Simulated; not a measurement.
Run report: CH$_{6}$BNSi, geometry relaxation (part 2 of 2)

CH$_{6}$BNSi; RHF/STO-3G. It belongs to a series of runs on one base structure; here: end point B relaxed.

Geometry of the input (Å):
```
N  -0.4462  1.3792  0.0274
C  0.3116  0.2567  0.3406
B  -0.5982  -0.9788  0.7454
Si 0.5245  -0.8754  -1.0184
H  -0.5456  1.5002  -1.0202
H  -1.4577  1.2810  0.3811
H  1.2466  0.4533  0.9614
H  -1.2416  -1.5169  1.5122
H  -0.5657  -0.8347  -2.0312
H  1.4844  -1.9305  -0.9316
```

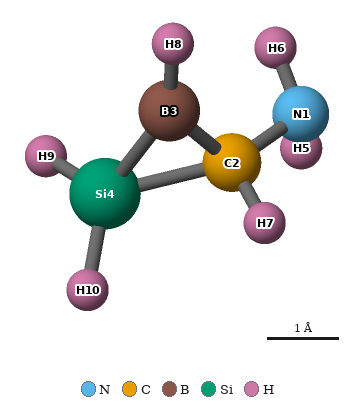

**Figure 1.** The geometry at step 15 of the log (ball-and-stick view, seen at a tilt; atoms are numbered from 1 in the order of the input).

**Trajectory as extended XYZ, continued**
```
10
Properties=species:S:1:pos:R:3:forces:R:3 step=7 energy=-11006.94041
N    -0.4446    1.5610    0.1254    0.0270  -0.1626  -0.0264
C     0.1880    0.2163    0.2599   -0.0537   0.0551   0.1293
B    -0.5300   -1.0933    0.7321    0.0672   0.1590  -0.0116
Si    0.3809   -1.2106   -0.9055    0.0386  -0.0322  -0.0824
H    -0.5908    1.7583   -0.8794    0.0097   0.0139   0.0420
H    -1.4000    1.5181    0.5170    0.0104  -0.0018  -0.0113
H     1.1343    0.2994    0.8009   -0.0502  -0.0067  -0.0631
H    -1.3454   -1.3986    1.4907   -0.0100  -0.0211  -0.0143
H    -0.3975   -1.2499   -2.0962    0.0410  -0.0140   0.0325
H     1.7171   -1.6667   -1.0783   -0.0800   0.0103   0.0054
10
Properties=species:S:1:pos:R:3:forces:R:3 step=8 energy=-11006.92605 accepted=F
N    -0.4433    1.5683    0.1249   -0.0797  -0.1378   0.3491
C     0.1788    0.2208    0.2732   -0.1112   0.4094  -0.5013
B    -0.5208   -1.0763    0.7521   -0.1012  -0.4677  -0.1610
Si    0.3761   -1.2085   -0.8935    0.0015  -0.1302  -0.0532
H    -0.5815    1.7797   -0.8760    0.0627  -0.0896  -0.0886
H    -1.4018    1.5253    0.5093    0.0297   0.0561  -0.0257
H     1.1389    0.2985    0.7694    0.2745   0.0846   0.2481
H    -1.3476   -1.4417    1.4682   -0.0491   0.1886   0.1371
H    -0.3951   -1.2632   -2.0876   -0.0224  -0.0053   0.0638
H     1.7083   -1.6687   -1.0735   -0.0049   0.0920   0.0316
10
Properties=species:S:1:pos:R:3:forces:R:3 step=9 energy=-11006.94251
N    -0.4470    1.5604    0.1332    0.0146  -0.0577   0.0034
C     0.1841    0.2179    0.2592    0.0037   0.0369   0.0225
B    -0.5262   -1.0869    0.7356    0.0147  -0.0139  -0.0125
Si    0.3794   -1.2145   -0.9042   -0.0006   0.0098  -0.0046
H    -0.5820    1.7728   -0.8692    0.0071   0.0133   0.0118
H    -1.4050    1.5151    0.5164   -0.0092  -0.0084  -0.0146
H     1.1377    0.2978    0.7846    0.0004   0.0090  -0.0107
H    -1.3500   -1.3990    1.4821   -0.0115   0.0162   0.0067
H    -0.3954   -1.2684   -2.0942   -0.0063  -0.0120  -0.0082
H     1.7164   -1.6610   -1.0767   -0.0128   0.0067   0.0061
10
Properties=species:S:1:pos:R:3:forces:R:3 step=10 energy=-11006.94691
N    -0.4598    1.5507    0.1587   -0.1438   0.1291   0.0195
C     0.1851    0.2181    0.2621    0.0082  -0.0029  -0.0962
B    -0.5126   -1.0825    0.7470   -0.0802  -0.1503   0.0311
Si    0.3703   -1.2200   -0.9030   -0.0340   0.0378   0.0569
H    -0.5235    1.8247   -0.8371    0.0471  -0.0351   0.0724
H    -1.4437    1.4726    0.4668    0.0765  -0.0120  -0.0557
H     1.1505    0.3009    0.7617    0.0562   0.0258  -0.0015
H    -1.3523   -1.3876    1.4803    0.0308   0.0330  -0.0017
H    -0.4124   -1.2991   -2.0856   -0.0243   0.0005  -0.0178
H     1.7106   -1.6437   -1.0842    0.0635  -0.0261  -0.0071
10
Properties=species:S:1:pos:R:3:forces:R:3 step=11 energy=-11006.94632 accepted=F
N    -0.4859    1.5399    0.2025   -0.6833   0.3575  -0.5154
C     0.1828    0.2197    0.2648    0.1240  -0.1159  -0.0788
B    -0.4927   -1.0830    0.7640   -0.1281  -0.1493   0.0665
Si    0.3571   -1.2254   -0.9015   -0.1015   0.0231   0.0450
H    -0.4205    1.9110   -0.7783   -0.1110  -0.3078   0.8149
H    -1.5107    1.4027    0.3713    0.7582   0.1287  -0.2800
H     1.1691    0.3111    0.7225   -0.0255   0.0553  -0.0120
H    -1.3466   -1.3744    1.4887    0.0845   0.0231  -0.0256
H    -0.4415   -1.3382   -2.0722   -0.0030   0.0003   0.0092
H     1.7010   -1.6294   -1.0951    0.0857  -0.0150  -0.0238
10
Properties=species:S:1:pos:R:3:forces:R:3 step=12 energy=-11006.95364
N    -0.4751    1.5481    0.1823    0.0059   0.0350  -0.0692
C     0.1795    0.2180    0.2619    0.0439  -0.0174   0.0811
B    -0.5055   -1.0884    0.7552    0.0193  -0.0107   0.0007
Si    0.3649   -1.2204   -0.9015   -0.0923  -0.0263  -0.0261
H    -0.4665    1.8573   -0.8045   -0.0196   0.0803   0.0472
H    -1.4765    1.4468    0.4136    0.0107  -0.0463  -0.0581
H     1.1571    0.3109    0.7370   -0.0079  -0.0041   0.0305
H    -1.3455   -1.3873    1.4893    0.0088   0.0013   0.0129
H    -0.4274   -1.3112   -2.0777   -0.0025  -0.0198  -0.0092
H     1.7071   -1.6397   -1.0891    0.0338   0.0080  -0.0098
10
Properties=species:S:1:pos:R:3:forces:R:3 step=13 energy=-11006.96142
N    -0.4854    1.5450    0.1977   -0.1693  -0.0026  -0.1343
C     0.1780    0.2171    0.2648   -0.0105   0.0154   0.0152
B    -0.4981   -1.0908    0.7644    0.0176   0.0049   0.0079
Si    0.3548   -1.2244   -0.9009   -0.0016   0.0100  -0.0179
H    -0.4146    1.9001   -0.7753   -0.0292  -0.0210   0.2233
H    -1.5021    1.4169    0.3545    0.2036   0.0204  -0.1140
H     1.1584    0.3140    0.7332    0.0011  -0.0039  -0.0157
H    -1.3356   -1.3888    1.5010   -0.0018  -0.0102   0.0233
H    -0.4456   -1.3305   -2.0713    0.0014  -0.0005   0.0125
H     1.7024   -1.6243   -1.1014   -0.0115  -0.0124  -0.0002
10
Properties=species:S:1:pos:R:3:forces:R:3 step=14 energy=-11006.96778
N    -0.5086    1.5387    0.2223   -0.4346   0.0973  -0.4444
C     0.1707    0.2185    0.2667    0.0912   0.0088  -0.0103
B    -0.4838   -1.0930    0.7785   -0.0247  -0.0407  -0.0166
Si    0.3451   -1.2248   -0.8996   -0.0474  -0.0202  -0.0059
H    -0.3423    1.9643   -0.7194   -0.1409  -0.2241   0.5729
H    -1.5398    1.3777    0.2596    0.5889   0.1221  -0.1404
H     1.1621    0.3234    0.7102   -0.0406   0.0361   0.0124
H    -1.3157   -1.3984    1.5187    0.0098   0.0052   0.0336
H    -0.4662   -1.3459   -2.0606   -0.0088  -0.0137   0.0078
H     1.6905   -1.6263   -1.1097    0.0071   0.0293  -0.0091
10
Properties=species:S:1:pos:R:3:forces:R:3 step=15 energy=-11006.99069
N    -0.5451    1.5193    0.2402    0.0165   0.0920  -0.1931
C     0.1593    0.2138    0.2638   -0.1062  -0.0041   0.0087
B    -0.4803   -1.0974    0.7933    0.1023  -0.1428   0.0344
Si    0.3267   -1.2316   -0.9003   -0.0636   0.0525   0.0296
H    -0.2489    2.0299   -0.6142   -0.0673  -0.0432   0.1727
H    -1.5552    1.3440    0.0949    0.1333   0.0139  -0.0325
H     1.1506    0.3306    0.7008   -0.0091   0.0718   0.0177
H    -1.2749   -1.4107    1.5724    0.0114   0.0059  -0.0516
H    -0.4986   -1.3674   -2.0498   -0.0073   0.0018   0.0049
H     1.6785   -1.5964   -1.1345   -0.0101  -0.0478   0.0091
10
Properties=species:S:1:pos:R:3:forces:R:3 step=16 energy=-11006.99647
N    -0.5852    1.5132    0.2387   -0.1983   0.0221   0.0076
C     0.1287    0.2149    0.2678    0.1624  -0.0399   0.0536
B    -0.4461   -1.1225    0.8186   -0.3386  -0.0021   0.1974
Si    0.3041   -1.2302   -0.8899    0.2000   0.0235  -0.2693
H    -0.1518    2.0989   -0.4963    0.0146  -0.0110  -0.0059
H    -1.5485    1.3528   -0.1048    0.0859  -0.0117   0.0313
H     1.1186    0.3699    0.6976    0.0021  -0.0338  -0.0314
H    -1.2104   -1.4882    1.6050    0.0602   0.0772   0.0387
H    -0.5469   -1.3798   -2.0181   -0.0323  -0.0285   0.0133
H     1.6497   -1.5949   -1.1518    0.0440   0.0042  -0.0353
10
Properties=species:S:1:pos:R:3:forces:R:3 step=17 energy=-11007.00186
N    -0.5868    1.5076    0.2433    0.0052   0.0312  -0.0104
C     0.1345    0.2119    0.2664   -0.0112   0.0521   0.0104
B    -0.4582   -1.1174    0.8138   -0.0096  -0.0649   0.0154
Si    0.3118   -1.2286   -0.8975    0.0215  -0.0165   0.0193
H    -0.1566    2.0985   -0.4900   -0.0087  -0.0067   0.0074
H    -1.5466    1.3401   -0.1008   -0.0127  -0.0088  -0.0080
H     1.1230    0.3613    0.6989    0.0143  -0.0006   0.0034
H    -1.2196   -1.4626    1.6111    0.0128   0.0181   0.0008
H    -0.5497   -1.3898   -2.0161    0.0081   0.0170  -0.0259
H     1.6604   -1.5868   -1.1623   -0.0198  -0.0208  -0.0125
10
Properties=species:S:1:pos:R:3:forces:R:3 step=19 energy=-11007.00257
N    -0.5906    1.5075    0.2401   -0.0037   0.0002   0.0063
C     0.1334    0.2128    0.2679    0.0436  -0.0186  -0.0007
B    -0.4589   -1.1196    0.8150   -0.0053  -0.0035  -0.0189
Si    0.3113   -1.2264   -0.8979   -0.0137   0.0073   0.0113
H    -0.1569    2.0986   -0.4905    0.0018   0.0027  -0.0057
H    -1.5473    1.3367   -0.1114   -0.0087  -0.0027  -0.0046
H     1.1200    0.3619    0.7060   -0.0078   0.0166   0.0056
H    -1.2083   -1.4646    1.6230   -0.0029  -0.0025   0.0057
H    -0.5457   -1.3729   -2.0224   -0.0032   0.0014   0.0012
H     1.6553   -1.5998   -1.1633   -0.0001  -0.0010   0.0000
10
Properties=species:S:1:pos:R:3:forces:R:3 step=20 energy=-11007.00272
N    -0.5914    1.5059    0.2395   -0.0237   0.0093  -0.0173
C     0.1361    0.2129    0.2692    0.0241  -0.0113   0.0032
B    -0.4586   -1.1197    0.8149   -0.0142  -0.0044   0.0037
Si    0.3109   -1.2252   -0.8979   -0.0004  -0.0005   0.0017
H    -0.1567    2.0988   -0.4899   -0.0087  -0.0132   0.0103
H    -1.5466    1.3318   -0.1162    0.0202   0.0076   0.0056
H     1.1212    0.3651    0.7096   -0.0073   0.0057  -0.0037
H    -1.2083   -1.4646    1.6234    0.0100   0.0035  -0.0054
H    -0.5483   -1.3691   -2.0213    0.0021   0.0069   0.0017
H     1.6538   -1.6019   -1.1646   -0.0019  -0.0036   0.0000
10
Properties=species:S:1:pos:R:3:forces:R:3 step=21 energy=-11007.00239 accepted=F
N    -0.5930    1.5033    0.2362    0.0821  -0.0555   0.1210
C     0.1415    0.2136    0.2714   -0.0131   0.0044   0.0111
B    -0.4588   -1.1196    0.8141   -0.0262   0.0025   0.0359
Si    0.3105   -1.2226   -0.8980    0.0187  -0.0026  -0.0207
H    -0.1612    2.0944   -0.4925    0.0619   0.0720  -0.0796
H    -1.5432    1.3233   -0.1210   -0.1448  -0.0230  -0.0420
H     1.1228    0.3715    0.7180   -0.0055  -0.0107  -0.0169
H    -1.2061   -1.4643    1.6255    0.0211   0.0083  -0.0155
H    -0.5504   -1.3550   -2.0217    0.0079   0.0073   0.0064
H     1.6502   -1.6104   -1.1654   -0.0021  -0.0027   0.0004
10
Properties=species:S:1:pos:R:3:forces:R:3 step=22 energy=-11007.00279
N    -0.5925    1.5054    0.2389   -0.0051   0.0081  -0.0146
C     0.1370    0.2134    0.2694    0.0200  -0.0161   0.0002
B    -0.4591   -1.1194    0.8143   -0.0038  -0.0078   0.0002
Si    0.3110   -1.2242   -0.8981   -0.0101   0.0009  -0.0010
H    -0.1581    2.0977   -0.4908   -0.0080  -0.0029   0.0060
H    -1.5472    1.3302   -0.1171    0.0099   0.0014   0.0012
H     1.1213    0.3673    0.7105   -0.0042   0.0054   0.0070
H    -1.2051   -1.4657    1.6252   -0.0002   0.0044   0.0020
H    -0.5471   -1.3623   -2.0230   -0.0011   0.0006   0.0003
H     1.6520   -1.6085   -1.1627    0.0028   0.0059  -0.0013
10
Properties=species:S:1:pos:R:3:forces:R:3 step=23 energy=-11007.00284
N    -0.5932    1.5036    0.2368   -0.0015  -0.0004   0.0075
C     0.1389    0.2127    0.2709    0.0010  -0.0030  -0.0073
B    -0.4596   -1.1202    0.8149    0.0001   0.0038   0.0041
Si    0.3102   -1.2238   -0.8979    0.0027   0.0084  -0.0032
H    -0.1581    2.0963   -0.4919    0.0030  -0.0007  -0.0025
H    -1.5461    1.3261   -0.1221   -0.0023  -0.0008  -0.0012
H     1.1214    0.3688    0.7149   -0.0015  -0.0008   0.0010
H    -1.2034   -1.4654    1.6282   -0.0009  -0.0013  -0.0005
H    -0.5486   -1.3550   -2.0230   -0.0003  -0.0024   0.0019
H     1.6507   -1.6091   -1.1641   -0.0003  -0.0027   0.0001
```

**Summary**

```json
{"quantity": "outcome", "value": "converged"}
{"quantity": "total energy", "value": "−11007.0028 eV"}
{"quantity": "mean-field energy", "value": "−11007.0028 eV"}
{"quantity": "largest force (length of the vector) at the end", "value": "0.009 eV/Å"}
{"quantity": "hardware", "value": "1 thread of Arm Neoverse V1, 24 GiB of memory available, shared host"}
{"quantity": "wall time", "value": "26 s"}
{"quantity": "peak memory", "value": "0.12 GiB"}
```
